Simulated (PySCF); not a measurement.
**C4H16Al2N2 ((Me2Al-mu-NH2)2): density, localisation and related maps**

Input file:

```
{"job": {"kind": "uv", "xc": "B3LYP", "basis": "def2-SVPD", "ip": false, "nstates": 15}, "charge": 0, "multiplicity": 1}
Al     1.334248    -0.338533    -0.337822
C      2.740794     0.952885     0.134793
C      1.665676    -2.056495    -1.238179
N      0.140666    -0.612890     1.210740
Al    -1.349511     0.335225     0.331999
C     -2.772027    -0.942808    -0.129368
C     -1.657021     2.058266     1.230746
N     -0.160310     0.598858    -1.221103
H      3.476436     0.521865     0.835804
H      3.311915     1.285201    -0.749448
H      2.334520     1.860843     0.614116
H      2.172343    -1.924088    -2.209707
H      2.312246    -2.719384    -0.636808
H      0.733005    -2.613664    -1.436568
H     -0.048367    -1.590999     1.430768
H      0.469369    -0.181863     2.075075
H     -2.379038    -1.848740    -0.623745
H     -3.517958    -0.502399    -0.813361
H     -3.327588    -1.280614     0.762517
H     -2.315697     2.719517     0.641590
H     -2.141968     1.930524     2.213962
H     -0.719177     2.614483     1.406361
H      0.026287     1.575308    -1.450415
H     -0.486523     0.159003    -2.081976
```

Launched as:

```sh
OMP_NUM_THREADS=2 python probes_run.py task.json out
```

Geometry: PBE0-D3(BJ)/def2-SVP.

Level of theory: B3LYP/def2-SVPD, SCF density, gas phase (PySCF 2.14.0).

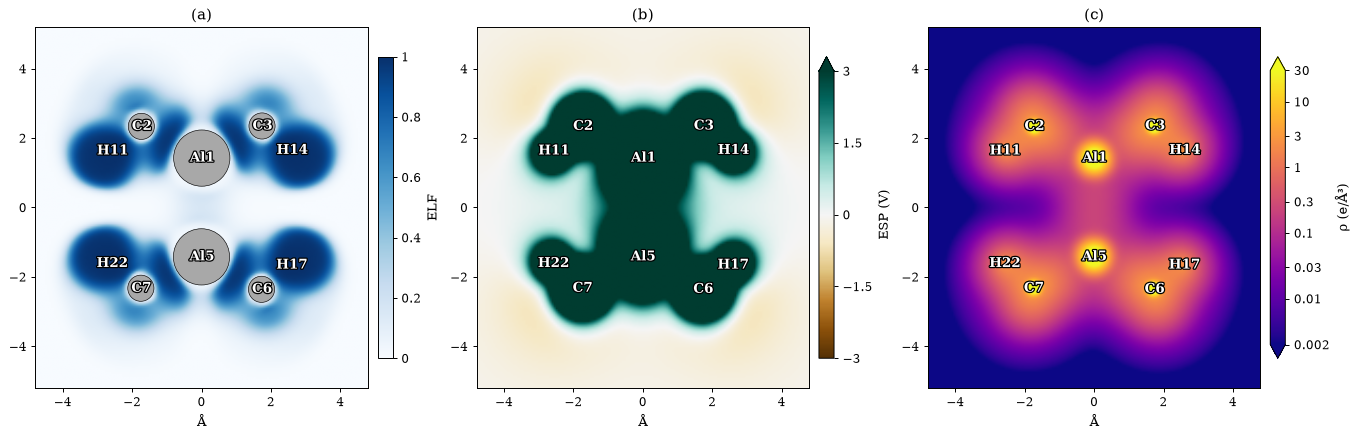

Figure 1. (a) ELF; (b) molecular electrostatic potential; (c) total electron density on the plane of atoms Al5, C7 and H22. Grey discs cover the atomic cores in the ELF map.

**Interpret the plot.**

- The plane passes through Al, C and H nuclei.
- C–Al (1.97 Å): ρ at the midpoint is about 0.72 e/Å³; the ELF peaks at about 0.95 between the atoms, as expected for a polar covalent bond.
- C–H (1.10 Å): ρ at the midpoint is about 1.8 e/Å³; the ELF climbs to about 1 towards the hydrogen, as it does in any bond to H; an ordinary covalent bond to hydrogen.
- In this plane, outside the dense part of the molecule, the potential is most negative (−0.6 V) near C2 and C7.

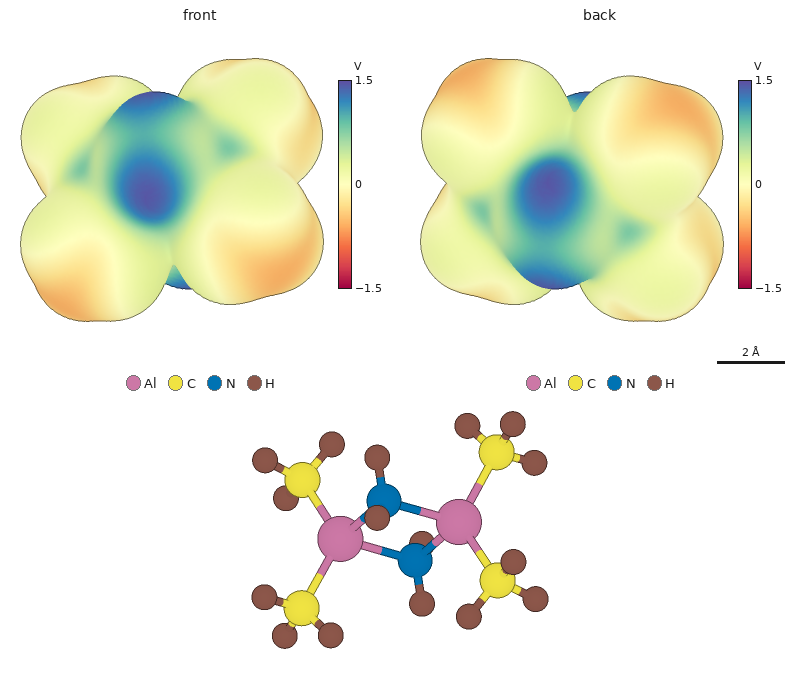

Figure 2. The electrostatic potential painted on the density surface at 0.001 e/bohr³, seen from the front and from behind; red is negative and blue positive. The bare structure is drawn below in the same view.

**Describe the electrostatic potential map.**

The most negative region (about −0.6 V) lies over C2, C3, C6 and C7, the most positive (about +1.4 V) over H15, H16, H23 and H24.

Timing: the TDDFT B3LYP/def2-SVPD run behind this (24 atoms in its input) took 47 s of wall time on 2 threads of AMD EPYC 9R45, with a peak memory of 1.9 GiB. The host was shared, so the time is rough.
